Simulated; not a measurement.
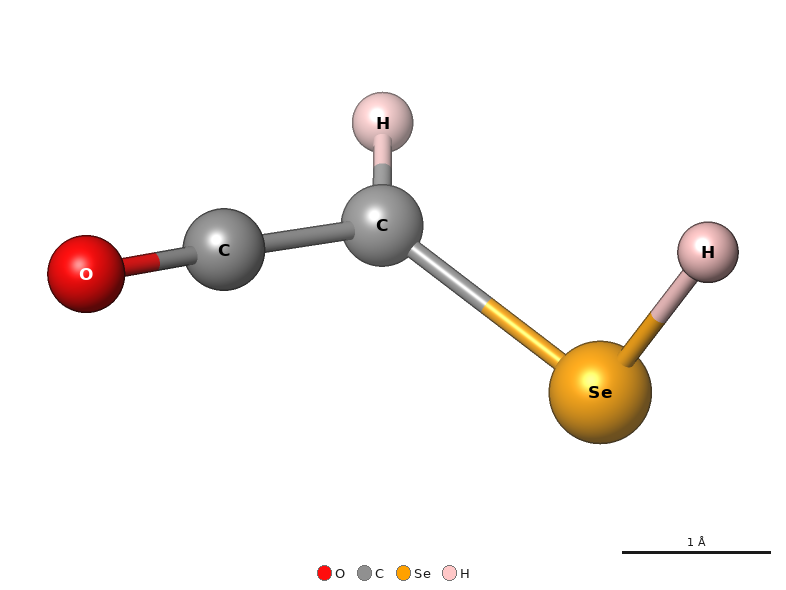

Atoms fade into the background with distance from the viewer. The computed structure is the end point of a PBE-D4/def2-SVP optimisation. No frequency run is at hand to confirm it as a minimum. Masses are those of the most abundant isotopes; constants are for the rigid equilibrium geometry.

**Classify the rotor and give the rotational constants (GHz).**

An asymmetric top (C1): A = 24.2, B = 2.08, C = 1.95 GHz. Ray's parameter κ is −0.99, close to the prolate limit.

The calculation behind this (6 atoms in its input) took 8 s on 2 threads of AMD EPYC 9R45. The host was shared, so the time is rough. The program was a development build.
